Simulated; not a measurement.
## Electronic structure of C$_{6}$H$_{10}$O$_{6}$Sn in real space

Input file:

```
crystal:
  periodic: [false, false, false]
  atoms:
    - {symbol: C, position_ang: [-0.111344, -2.897067, -1.745586]}
    - {symbol: C, position_ang: [-0.134179, -1.481114, -1.289744]}
    - {symbol: O, position_ang: [0.130873, -1.205995, -0.070494]}
    - {symbol: O, position_ang: [-0.425503, -0.538109, -2.059332]}
    - {symbol: Sn, position_ang: [-0.180679, 0.876695, -0.351409]}
    - {symbol: O, position_ang: [-1.195346, 1.003612, 1.534677]}
    - {symbol: C, position_ang: [-2.316067, 0.604937, 1.077415]}
    - {symbol: C, position_ang: [-3.480716, 0.487116, 2.000453]}
    - {symbol: O, position_ang: [-2.397275, 0.315443, -0.137645]}
    - {symbol: O, position_ang: [1.515889, 1.323945, 0.883184]}
    - {symbol: C, position_ang: [2.368442, 1.161905, -0.050136]}
    - {symbol: C, position_ang: [3.817398, 1.353543, 0.242970]}
    - {symbol: O, position_ang: [1.956197, 0.835671, -1.186104]}
    - {symbol: H, position_ang: [-0.115733, -2.949321, -2.831309]}
    - {symbol: H, position_ang: [0.759108, -3.406645, -1.333616]}
    - {symbol: H, position_ang: [-1.002728, -3.395146, -1.356584]}
    - {symbol: H, position_ang: [-0.535041, 2.362620, -1.083348]}
    - {symbol: H, position_ang: [-3.279588, -0.316618, 2.712180]}
    - {symbol: H, position_ang: [-3.588695, 1.408465, 2.573585]}
    - {symbol: H, position_ang: [-4.390821, 0.269001, 1.447630]}
    - {symbol: H, position_ang: [4.142854, 0.558052, 0.916910]}
    - {symbol: H, position_ang: [4.403639, 1.321847, -0.671767]}
    - {symbol: H, position_ang: [3.964316, 2.300265, 0.763467]}
basis:
  gaussian: {orbitals: def2-TZVPP}
hamiltonian: {xc: pbe0, dispersion: d4}
output: {orbitals: {seedname: orbitals}}
```

Launched as:

```sh
dft run in.yaml --threads 11 --pin off --events-out ev --progress --plain --max-ram 110592MiB --backend cuda --devices 0, --max-vram 75GiB
```

Geometry: PBE0-D4/def2-TZVP; core potentials replace the inner electrons of Sn.

Method: RKS PBE0-D4/def2-TZVPP.

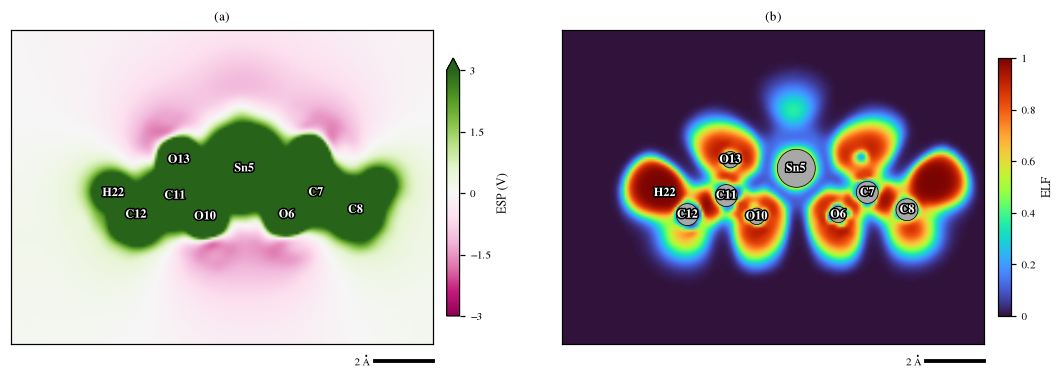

Figure 1. (a) electrostatic potential; (b) ELF on the plane of atoms C11, C12 and H22. Grey discs cover the atomic cores in the ELF map.

Read the bonding off the picture.

The section cuts through Sn, O, C and H sites.
C–O (1.27 Å): the ELF peaks at about 0.85 between the atoms; a short, strongly polar bond.
C–C (1.49 Å): the ELF peaks at about 0.95 between the atoms: a shared electron pair.
Sn–O (2.15 Å): the ELF peaks at about 0.85 in the valence shell of O, 0.6 Å from its nucleus, and drops to about 0.15 between the two atoms.
C–H (1.09 Å): the ELF climbs to about 1 towards the hydrogen, as it does in any bond to H; an ordinary covalent bond to hydrogen.
Sn–O (2.29 Å): the ELF is about 0.15 at the midpoint.
The ELF also peaks beside O10, O6, O13 and O9, away from the bonds: lone-pair regions.
In this plane, outside the dense part of the molecule, the potential is most negative (−1.8 V) near O10.

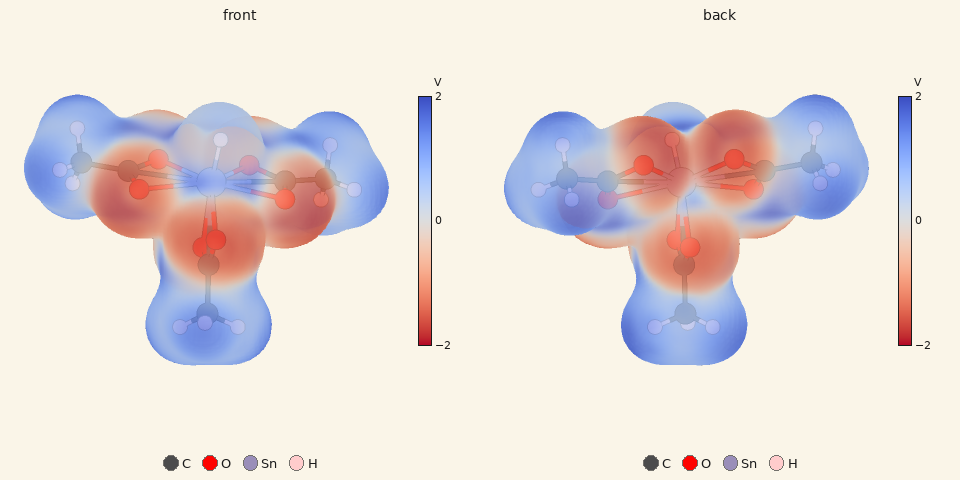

Figure 2. The electrostatic potential painted on the density surface at 0.004 e/bohr³, seen from the front and from behind; the colour scale runs from red (negative) to blue (positive).

Describe the electrostatic potential map.

The most negative region (about −1.6 V) lies over O6, O9, O10 and O13, the most positive (about +1.6 V) over the H and Sn atoms.

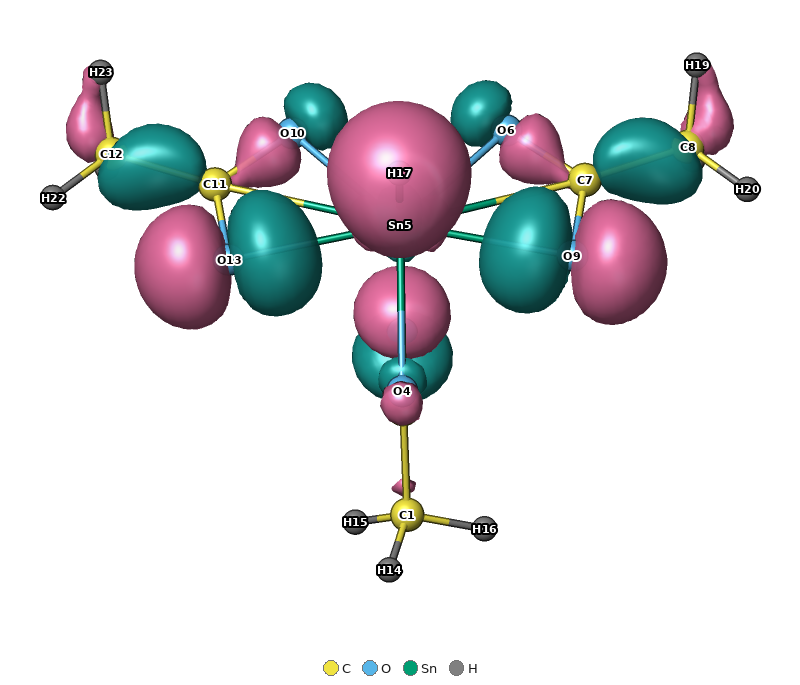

Figure 3. The HOMO at ±0.1 Å⁻³ᐟ² (teal and pink are the two phases), seen across its widest extent.

What is the character of this orbital?

It lies mainly on O9 (about 25 %), O13 (about 25 %), H17 (about 10 %), Sn5 (about 10 %) and O3 (about 10 %). Its energy is −8.34 eV.

Time and hardware: the PBE0-D4/def2-TZVPP single point behind this (23 atoms in its input) took 2.3 s on one NVIDIA H100 GPU, with 11 threads of AMD EPYC 7R13. The host was shared with other jobs. The program was a development build.
